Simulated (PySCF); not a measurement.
```csv
atom,x (Å),y (Å),z (Å)
C,-1.5235,-2.5839,4.1242
C,-1.2216,-1.8322,3.2312
C,-0.8848,-0.9795,2.2294
C,-0.5664,-0.2139,1.3411
Si,-0.1991,0.9709,-0.0352
C,0.9327,0.0403,-1.2569
C,2.2309,-0.4409,-0.6207
C,3.1409,-1.1365,-1.6268
Si,-2.1567,1.6715,-1.0379
N,-3.0594,2.3985,0.2382
H,-1.7831,-3.2374,4.9018
H,0.6108,2.0246,0.6112
H,1.1712,0.6934,-2.1001
H,0.4052,-0.8197,-1.6756
H,2.7596,0.4118,-0.1887
H,1.9967,-1.1273,0.1961
H,2.6435,-2.0043,-2.0559
H,4.0599,-1.4695,-1.1488
H,3.4007,-0.4569,-2.4369
H,-2.8742,0.5896,-1.7444
H,-2.0051,2.7561,-2.0143
H,-3.9230,2.8684,0.0181
H,-3.1599,1.9040,1.1098
```

Geometry: GFN2-xTB.

Method: PBE0/pcSseg-1, SCF density, gas phase, non-relativistic in PySCF 2.14.0.

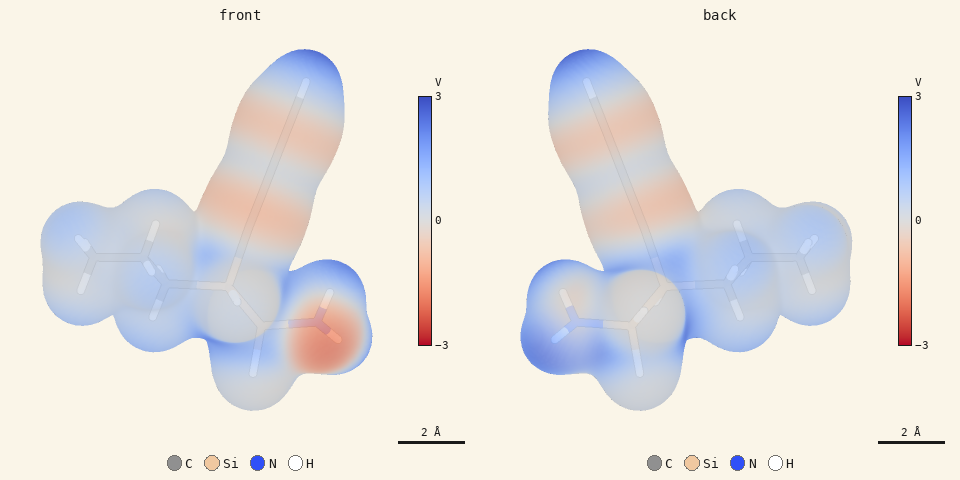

C7H13NSi2. The molecular electrostatic potential painted on the density surface at 0.004 e/bohr³, seen from the front and from behind; the colour scale runs from red (negative) to blue (positive).

Describe the electrostatic potential map.

Answer. The most negative region (about −1.6 V) lies over N10, the most positive (about +2.3 V) over H11. N10 is a likely acceptor of a hydrogen bond.

How polar is the molecule by this calculation?

Answer. Its dipole moment is 0.89 D.

Cost: the PBE0/pcSseg-1 NMR shielding run behind this (23 atoms in its input) needed 2.5 min of wall time on one thread of Arm Neoverse N1, with a peak memory of 1.2 GiB. The host was shared, so the time is rough.
